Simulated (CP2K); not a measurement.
# Hydroxycyclopropane: bond lengths and angles

Hydroxycyclopropane (C₃H₆O), its geometry optimised with PBE in CP2K. Hydrogen atoms carry no label.

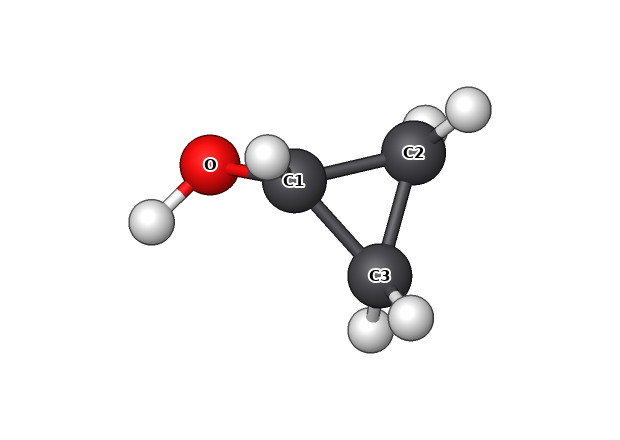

The atoms other than hydrogen don't lie in one plane. Among the bonds without hydrogen the shortest is an O–C bond with 1.419 Å, the longest a C–C bond with 1.522 Å.

| bond | length (Å) |
| --- | --- |
| O–C1 | 1.419 |
| C1–C2 | 1.497 |
| C1–C3 | 1.511 |
| C2–C3 | 1.522 |

| angle | degrees |
| --- | --- |
| O–C1–C2 | 115.8 |
| O–C1–C3 | 119.5 |
| C2–C1–C3 | 60.8 |
| C1–C2–C3 | 60.1 |
| C1–C3–C2 | 59.1 |

Measured cost: 2.9 min on 2 threads of Arm Neoverse V1, shared host (CP2K, relaxation, PBE, C3H6O, 10 atoms, basis TZV2P-MOLOPT).
